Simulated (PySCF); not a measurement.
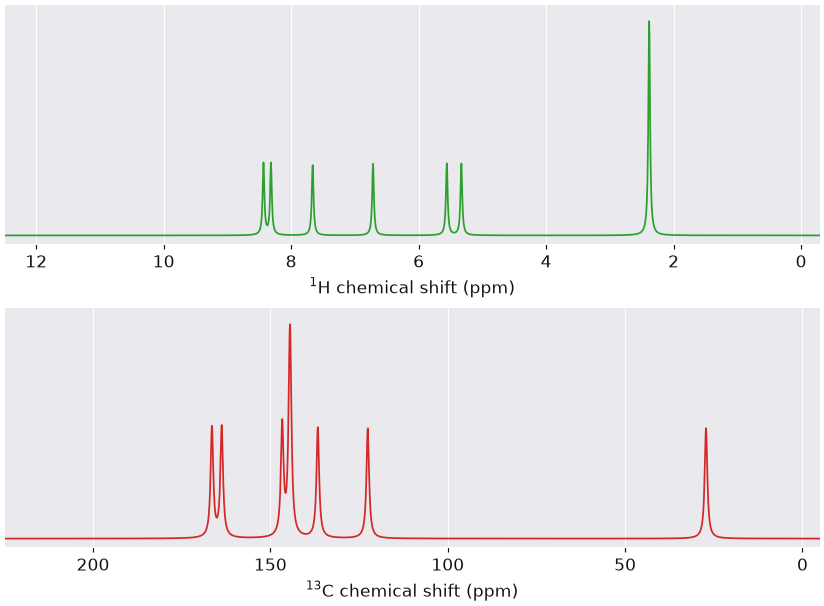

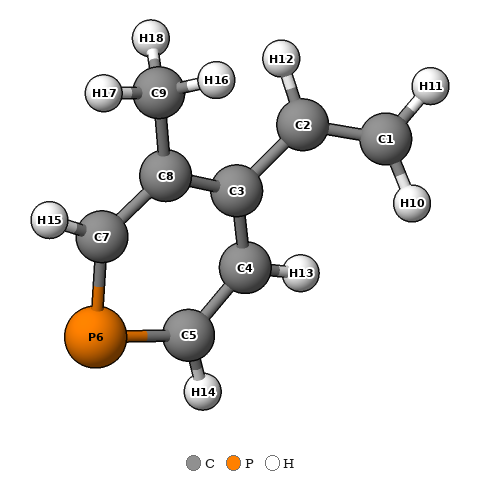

Spectrum and numbered structure of C₈H₉P, SMILES C=Cc1ccpcc1C. GIAO shifts, WP04/pcSseg-1, PySCF, at a PBE0-D3(BJ)/def2-SVP geometry (no frequency check), against TMS for ¹H and TMS for ¹³C computed at the same level. Gas phase, fully decoupled, line heights follow the number of nuclei, widths are arbitrary (no quadrupolar broadening); values of one conformer, averaged over methyl-type rotors and exact or near symmetry; other conformers aren't averaged in.

Which atoms give which ¹H line?

Answer.
| δ (ppm) | nuclei | atoms |
| --- | --- | --- |
| 8.43 | 1 | H14 |
| 8.32 | 1 | H15 |
| 7.66 | 1 | H13 |
| 6.72 | 1 | H12 |
| 5.56 | 1 | H10 |
| 5.33 | 1 | H11 |
| 2.38 | 3 | H16, H17, H18 |

Which atoms give which ¹³C line?

Answer.
```csv
δ (ppm),nuclei,atoms
166.5,1,C7
163.7,1,C5
146.7,1,C8
144.6,1,C3
144.4,1,C2
136.6,1,C4
122.5,1,C1
27.2,1,C9
```

The order of signals that lie close, as those under 2 ppm apart, is within the error of the method.

Timing: the WP04/pcSseg-1 NMR shielding run behind this (18 atoms in its input) took 33 s on one thread of Intel Xeon Platinum 8488C, with a peak memory of 1.1 GiB. The host was shared with other jobs, which can slow a run.
